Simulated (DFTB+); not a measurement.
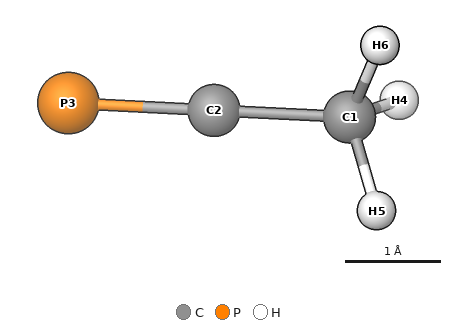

*The structure as given in the input (ball-and-stick view, seen at a tilt; atoms are numbered from 1 in the order of the input).*

Bond lengths as drawn: C–C 1.44 Å, C–H 1.09 Å and C–P 1.55 Å.

## C2H3P: geometry relaxation (part 1 of 3)

- system: C2H3P (1-phosphapropyne), SMILES CC#P
- method: DFTB2, R-SCC (DFTB+ 25.1)

The geometry comes from this level: GFN2-xTB.

Input file (dftb_in.hsd)
```
Geometry = GenFormat {
  6 C
  C P H
     1  1     -0.307070      0.378420     -0.252970
     2  1      0.501330     -0.611540      0.412090
     3  2      1.366720     -1.683000      1.126570
     4  3     -1.115860     -0.102770     -0.806950
     5  3      0.299170      0.955060     -0.954190
     6  3     -0.744280      1.063820      0.475440
}
Driver = GeometryOptimisation {
  Optimiser = FIRE {}
  MaxSteps = 100
  Convergence = {
    GradElem = 0.001
  }
  AppendGeometries = Yes
}
Hamiltonian = DFTB {
  SCC = Yes
  SlaterKosterFiles = Type2FileNames {
    Prefix = "slakos/"
    Separator = ""
    Suffix = ".spl"
    LowerCaseTypeName = Yes
  }
  MaxAngularMomentum = {
    C = "p"
    P = "d"
    H = "s"
  }
}
Analysis = {
  PrintForces = Yes
}
Options = {
  WriteResultsTag = Yes
}
ParserOptions = {
  ParserVersion = 14
}
```

Launch command:
```bash
dftb+ > run.log
```

What the program printed
```
|  DFTB+ development version (commit: a23bfb2)

Reading input file 'dftb_in.hsd'
Parser version: 14

--------------------------------------------------------------------------------
Reading SK-files:
./slakos/cc.spl
./slakos/cp.spl
./slakos/ch.spl
./slakos/pp.spl
./slakos/ph.spl
./slakos/hh.spl
Done.

Processed input in HSD format written to 'dftb_pin.hsd'

Starting initialization...
--------------------------------------------------------------------------------
OpenMP threads:              1
Chosen random seed:          1219430281
Current stacksize:           unlimited
Mode:                        Geometry optimisation relaxation
Self consistent charges:     Yes
SCC-tolerance:                 0.100000E-04
Max. scc iterations:                    100
Shell resolved Hubbard:      No
Spin polarisation:           No
Nr. of up electrons:             8.000000
Nr. of down electrons:           8.000000
Periodic boundaries:         No
Electronic solver:           Relatively robust
Mixer:                       Broyden mixer
Mixing parameter:                  0.200000
Nr. of chrg. vec. in memory:            100
Max. SCC-cycles:                        100
Max. nr. of geometry steps:             100
Electronic temperature:              0.100000E-07 H      0.272114E-06 eV
Initial charges:             Set automatically (system chrg:   0.000E+00)
Included shells:             C:  s, p
                             P:  s, p, d
                             H:  s
Extra options:
                             Mulliken analysis
                             Force calculation
Force type                   original

--------------------------------------------------------------------------------

***  Geometry step: 0

 iSCC Total electronic   Diff electronic      SCC error
    1   -0.64787106E+01    0.00000000E+00    0.14048825E+00
    2   -0.64798574E+01   -0.64787106E+01    0.11048441E+00
    3   -0.64808532E+01   -0.11468105E-02    0.21006037E-01
    4   -0.64808624E+01   -0.99572691E-03    0.10866367E-01
    5   -0.64808655E+01   -0.92158529E-05    0.25147237E-03
    6   -0.64808655E+01   -0.30863664E-05    0.37695621E-04
    7   -0.64808655E+01   -0.67384720E-08    0.34563309E-06

Total Energy:                       -6.3167751300 H         -171.8882 eV
Extrapolated to 0K:                 -6.3167751300 H         -171.8882 eV
Total Mermin free energy:           -6.3167751300 H         -171.8882 eV
Force related energy:               -6.3167751300 H         -171.8882 eV

total energy  -6.3167751E+00 H       energy change -6.3167751E+00 H
gradient norm  2.0660129E-02 H/a0    max. gradient  1.1800274E-02 H/a0
step length    0.0000000E+00 a0      max. step      0.0000000E+00 a0

--------------------------------------------------------------------------------

***  Geometry step: 1

 iSCC Total electronic   Diff electronic      SCC error
    1   -0.64808885E+01    0.00000000E+00    0.10911680E-03
    2   -0.64808885E+01   -0.23025247E-04    0.33114078E-04
    3   -0.64808885E+01   -0.79564888E-09    0.10608653E-04
    4   -0.64808885E+01   -0.83650420E-10    0.18334376E-05

Total Energy:                       -6.3167793744 H         -171.8883 eV
Extrapolated to 0K:                 -6.3167793744 H         -171.8883 eV
Total Mermin free energy:           -6.3167793744 H         -171.8883 eV
Force related energy:               -6.3167793744 H         -171.8883 eV

total energy  -6.3167794E+00 H       energy change -4.2443862E-06 H
gradient norm  2.0427902E-02 H/a0    max. gradient  1.1645869E-02 H/a0
step length    2.0660129E-04 a0      max. step      1.1800274E-04 a0

--------------------------------------------------------------------------------

***  Geometry step: 2

 iSCC Total electronic   Diff electronic      SCC error
    1   -0.64809338E+01    0.00000000E+00    0.21642497E-03
    2   -0.64809338E+01   -0.45327494E-04    0.65867185E-04
    3   -0.64809338E+01   -0.31189007E-08    0.20664874E-04
    4   -0.64809338E+01   -0.32813308E-09    0.37023990E-05

Total Energy:                       -6.3167876732 H         -171.8885 eV
Extrapolated to 0K:                 -6.3167876732 H         -171.8885 eV
Total Mermin free energy:           -6.3167876732 H         -171.8885 eV
Force related energy:               -6.3167876732 H         -171.8885 eV

total energy  -6.3167877E+00 H       energy change -8.2987658E-06 H
gradient norm  1.9969789E-02 H/a0    max. gradient  1.1339610E-02 H/a0
step length    4.1087810E-04 a0      max. step      2.3443942E-04 a0

--------------------------------------------------------------------------------

***  Geometry step: 3

 iSCC Total electronic   Diff electronic      SCC error
    1   -0.64809999E+01    0.00000000E+00    0.32006386E-03
    2   -0.64809999E+01   -0.66106282E-04    0.97663662E-04
    3   -0.64809999E+01   -0.68037203E-08    0.30292512E-04
    4   -0.64809999E+01   -0.71784534E-09    0.55347917E-05

Total Energy:                       -6.3167996580 H         -171.8889 eV
Extrapolated to 0K:                 -6.3167996580 H         -171.8889 eV
Total Mermin free energy:           -6.3167996580 H         -171.8889 eV
Force related energy:               -6.3167996580 H         -171.8889 eV

total energy  -6.3167997E+00 H       energy change -1.1984852E-05 H
gradient norm  1.9298634E-02 H/a0    max. gradient  1.0886620E-02 H/a0
step length    6.1055617E-04 a0      max. step      3.4772281E-04 a0

--------------------------------------------------------------------------------

***  Geometry step: 4

 iSCC Total electronic   Diff electronic      SCC error
    1   -0.64810844E+01    0.00000000E+00    0.41819879E-03
    2   -0.64810844E+01   -0.84488560E-04    0.12801604E-03
    3   -0.64810844E+01   -0.11582674E-07    0.39339254E-04
    4   -0.64810844E+01   -0.12277983E-08    0.73192600E-05

Total Energy:                       -6.3168148055 H         -171.8893 eV
Extrapolated to 0K:                 -6.3168148055 H         -171.8893 eV
Total Mermin free energy:           -6.3168148055 H         -171.8893 eV
Force related energy:               -6.3168148055 H         -171.8893 eV

total energy  -6.3168148E+00 H       energy change -1.5147477E-05 H
gradient norm  1.8434330E-02 H/a0    max. gradient  1.0294712E-02 H/a0
step length    8.0345867E-04 a0      max. step      4.5625903E-04 a0

--------------------------------------------------------------------------------

***  Geometry step: 5

 iSCC Total electronic   Diff electronic      SCC error
    1   -0.64811840E+01    0.00000000E+00    0.50897216E-03
    2   -0.64811840E+01   -0.99526905E-04    0.15641709E-03
    3   -0.64811840E+01   -0.17097752E-07    0.47609870E-04
    4   -0.64811840E+01   -0.18237882E-08    0.90358931E-05

Total Energy:                       -6.3168324706 H         -171.8898 eV
Extrapolated to 0K:                 -6.3168324706 H         -171.8898 eV
Total Mermin free energy:           -6.3168324706 H         -171.8898 eV
Force related energy:               -6.3168324706 H         -171.8898 eV

total energy  -6.3168325E+00 H       energy change -1.7665097E-05 H
gradient norm  1.7404560E-02 H/a0    max. gradient  9.5744935E-03 H/a0
step length    9.8755032E-04 a0      max. step      5.5844966E-04 a0

--------------------------------------------------------------------------------

***  Geometry step: 6

 iSCC Total electronic   Diff electronic      SCC error
    1   -0.64812942E+01    0.00000000E+00    0.59051180E-03
    2   -0.64812942E+01   -0.11018919E-03    0.18234185E-03
    3   -0.64812942E+01   -0.22917989E-07    0.54909844E-04
    4   -0.64812942E+01   -0.24636897E-08    0.10657638E-04
    5   -0.64812942E+01   -0.31464165E-09    0.94435748E-08

Total Energy:                       -6.3168519294 H         -171.8903 eV
Extrapolated to 0K:                 -6.3168519294 H         -171.8903 eV
Total Mermin free energy:           -6.3168519294 H         -171.8903 eV
Force related energy:               -6.3168519294 H         -171.8903 eV

total energy  -6.3168519E+00 H       energy change -1.9458778E-05 H
gradient norm  1.6246688E-02 H/a0    max. gradient  8.7400049E-03 H/a0
step length    1.1609743E-03 a0      max. step      6.5267616E-04 a0

--------------------------------------------------------------------------------

***  Geometry step: 7

 iSCC Total electronic   Diff electronic      SCC error
    1   -0.64814221E+01    0.00000000E+00    0.73551079E-03
    2   -0.64814222E+01   -0.12791572E-03    0.22797496E-03
    3   -0.64814222E+01   -0.35530270E-07    0.70657139E-04
    4   -0.64814222E+01   -0.38800509E-08    0.13510570E-04
    5   -0.64814222E+01   -0.51356963E-09    0.13248407E-07

Total Energy:                       -6.3168746450 H         -171.8909 eV
Extrapolated to 0K:                 -6.3168746450 H         -171.8909 eV
Total Mermin free energy:           -6.3168746450 H         -171.8909 eV
Force related energy:               -6.3168746450 H         -171.8909 eV

total energy  -6.3168746E+00 H       energy change -2.2715631E-05 H
gradient norm  1.4870117E-02 H/a0    max. gradient  7.7019970E-03 H/a0
step length    1.4720957E-03 a0      max. step      8.2060431E-04 a0

--------------------------------------------------------------------------------

***  Geometry step: 8

 iSCC Total electronic   Diff electronic      SCC error
    1   -0.64815612E+01    0.00000000E+00    0.89277860E-03
    2   -0.64815612E+01   -0.13901988E-03    0.27891191E-03
    3   -0.64815612E+01   -0.51981214E-07    0.85385298E-04
    4   -0.64815612E+01   -0.57573324E-08    0.16885897E-04
    5   -0.64815612E+01   -0.77293816E-09    0.21450989E-07

Total Energy:                       -6.3169000304 H         -171.8916 eV
Extrapolated to 0K:                 -6.3169000304 H         -171.8916 eV
Total Mermin free energy:           -6.3169000304 H         -171.8916 eV
Force related energy:               -6.3169000304 H         -171.8916 eV

total energy  -6.3169000E+00 H       energy change -2.5385347E-05 H
gradient norm  1.3325480E-02 H/a0    max. gradient  6.4457711E-03 H/a0
step length    1.8330935E-03 a0      max. step      1.0090993E-03 a0

--------------------------------------------------------------------------------

***  Geometry step: 9

 iSCC Total electronic   Diff electronic      SCC error
    1   -0.64816967E+01    0.00000000E+00    0.10524244E-02
    2   -0.64816968E+01   -0.13546079E-03    0.33217276E-03
    3   -0.64816968E+01   -0.71544656E-07    0.10007876E-03
    4   -0.64816968E+01   -0.80719458E-08    0.20553876E-04
    5   -0.64816968E+01   -0.11076358E-08    0.33140552E-07

Total Energy:                       -6.3169270502 H         -171.8923 eV
Extrapolated to 0K:                 -6.3169270502 H         -171.8923 eV
Total Mermin free energy:           -6.3169270502 H         -171.8923 eV
Force related energy:               -6.3169270502 H         -171.8923 eV

total energy  -6.3169271E+00 H       energy change -2.7019835E-05 H
gradient norm  1.1742987E-02 H/a0    max. gradient  4.9730526E-03 H/a0
step length    2.2425650E-03 a0      max. step      1.2110040E-03 a0

--------------------------------------------------------------------------------

***  Geometry step: 10

 iSCC Total electronic   Diff electronic      SCC error
    1   -0.64818010E+01    0.00000000E+00    0.11955775E-02
    2   -0.64818011E+01   -0.10420008E-03    0.38248714E-03
    3   -0.64818011E+01   -0.91107102E-07    0.11286487E-03
    4   -0.64818011E+01   -0.10537324E-07    0.24076803E-04
    5   -0.64818011E+01   -0.14966659E-08    0.48178209E-07

Total Energy:                       -6.3169543329 H         -171.8931 eV
Extrapolated to 0K:                 -6.3169543329 H         -171.8931 eV
Total Mermin free energy:           -6.3169543329 H         -171.8931 eV
Force related energy:               -6.3169543329 H         -171.8931 eV

total energy  -6.3169543E+00 H       energy change -2.7282719E-05 H
gradient norm  1.0372778E-02 H/a0    max. gradient  3.9128365E-03 H/a0
step length    2.6935890E-03 a0      max. step      1.4108172E-03 a0

--------------------------------------------------------------------------------

***  Geometry step: 11

 iSCC Total electronic   Diff electronic      SCC error
    1   -0.64818275E+01    0.00000000E+00    0.12907311E-02
    2   -0.64818276E+01   -0.26418162E-04    0.42055893E-03
    3   -0.64818276E+01   -0.10416409E-06    0.13453875E-03
    4   -0.64818276E+01   -0.12478313E-07    0.26520612E-04
    5   -0.64818276E+01   -0.18730653E-08    0.64267996E-07

Total Energy:                       -6.3169805723 H         -171.8938 eV
Extrapolated to 0K:                 -6.3169805723 H         -171.8938 eV
Total Mermin free energy:           -6.3169805723 H         -171.8938 eV
Force related energy:               -6.3169805723 H         -171.8938 eV

total energy  -6.3169806E+00 H       energy change -2.6239326E-05 H
gradient norm  9.5501923E-03 H/a0    max. gradient  3.5979530E-03 H/a0
step length    3.1709360E-03 a0      max. step      1.5798837E-03 a0

--------------------------------------------------------------------------------

***  Geometry step: 12

 iSCC Total electronic   Diff electronic      SCC error
    1   -0.64817094E+01    0.00000000E+00    0.12959825E-02
    2   -0.64817095E+01    0.11826350E-03    0.43336042E-03
    3   -0.64817095E+01   -0.10203176E-06    0.18485018E-03
    4   -0.64817095E+01   -0.12907663E-07    0.26488083E-04
    5   -0.64817095E+01   -0.21159821E-08    0.75838001E-07

Total Energy:                       -6.3170052389 H         -171.8945 eV
Extrapolated to 0K:                 -6.3170052389 H         -171.8945 eV
Total Mermin free energy:           -6.3170052389 H         -171.8945 eV
Force related energy:               -6.3170052389 H         -171.8945 eV

total energy  -6.3170052E+00 H       energy change -2.4666669E-05 H
gradient norm  9.4401973E-03 H/a0    max. gradient  4.1154658E-03 H/a0
step length    3.6521446E-03 a0      max. step      1.6760168E-03 a0

--------------------------------------------------------------------------------

***  Geometry step: 13

 iSCC Total electronic   Diff electronic      SCC error
    1   -0.64813686E+01    0.00000000E+00    0.11773224E-02
    2   -0.64813687E+01    0.34085920E-03    0.40951712E-03
    3   -0.64813687E+01   -0.80466502E-07    0.24268068E-03
    4   -0.64813687E+01   -0.11227254E-07    0.25771629E-04
    5   -0.64813687E+01   -0.21035707E-08    0.76144237E-07

Total Energy:                       -6.3170291905 H         -171.8951 eV
Extrapolated to 0K:                 -6.3170291905 H         -171.8951 eV
Total Mermin free energy:           -6.3170291905 H         -171.8951 eV
Force related energy:               -6.3170291905 H         -171.8951 eV

total energy  -6.3170292E+00 H       energy change -2.3951571E-05 H
gradient norm  9.7324150E-03 H/a0    max. gradient  4.7538611E-03 H/a0
step length    4.1255561E-03 a0      max. step      1.6598271E-03 a0

--------------------------------------------------------------------------------

***  Geometry step: 14

 iSCC Total electronic   Diff electronic      SCC error
    1   -0.64807300E+01    0.00000000E+00    0.92702376E-03
    2   -0.64807301E+01    0.63868444E-03    0.45792322E-03
    3   -0.64807301E+01   -0.46160742E-07    0.29255950E-03
    4   -0.64807301E+01   -0.80515967E-08    0.23774908E-04
    5   -0.64807301E+01   -0.17761899E-08    0.61779478E-07

Total Energy:                       -6.3170543663 H         -171.8958 eV
Extrapolated to 0K:                 -6.3170543663 H         -171.8958 eV
Total Mermin free energy:           -6.3170543663 H         -171.8958 eV
Force related energy:               -6.3170543663 H         -171.8958 eV

total energy  -6.3170544E+00 H       energy change -2.5175763E-05 H
gradient norm  9.7907778E-03 H/a0    max. gradient  5.0140990E-03 H/a0
step length    4.6152309E-03 a0      max. step      1.7301391E-03 a0

--------------------------------------------------------------------------------

***  Geometry step: 15

 iSCC Total electronic   Diff electronic      SCC error
    1   -0.64797295E+01    0.00000000E+00    0.76466824E-03
    2   -0.64797295E+01    0.10006028E-02    0.58985555E-03
    3   -0.64797295E+01   -0.14891378E-07    0.25202502E-03
    4   -0.64797295E+01   -0.52434244E-08    0.18278309E-04
    5   -0.64797295E+01   -0.10008732E-08    0.39389437E-07

Total Energy:                       -6.3170821972 H         -171.8966 eV
Extrapolated to 0K:                 -6.3170821972 H         -171.8966 eV
Total Mermin free energy:           -6.3170821972 H         -171.8966 eV
Force related energy:               -6.3170821972 H         -171.8966 eV

total energy  -6.3170822E+00 H       energy change -2.7830890E-05 H
gradient norm  9.0125608E-03 H/a0    max. gradient  4.7559421E-03 H/a0
step length    5.1717248E-03 a0      max. step      1.9557036E-03 a0

--------------------------------------------------------------------------------

***  Geometry step: 16

 iSCC Total electronic   Diff electronic      SCC error
    1   -0.64783236E+01    0.00000000E+00    0.98077366E-03
    2   -0.64783236E+01    0.14058763E-02    0.72229828E-03
    3   -0.64783236E+01   -0.45946793E-08    0.57023489E-04
    4   -0.64783236E+01   -0.45387276E-08    0.94607048E-05

Total Energy:                       -6.3171111342 H         -171.8973 eV
Extrapolated to 0K:                 -6.3171111342 H         -171.8973 eV
Total Mermin free energy:           -6.3171111342 H         -171.8973 eV
Force related energy:               -6.3171111342 H         -171.8973 eV

total energy  -6.3171111E+00 H       energy change -2.8937081E-05 H
gradient norm  7.0298211E-03 H/a0    max. gradient  3.8760443E-03 H/a0
step length    5.8311399E-03 a0      max. step      2.1544747E-03 a0
```

Time and hardware: the DFTB+ run behind this (6 atoms in its input) took 0.34 s of wall time on one thread of AMD EPYC 7R43 (Zen 3). The host was shared with other jobs, which can slow a run.
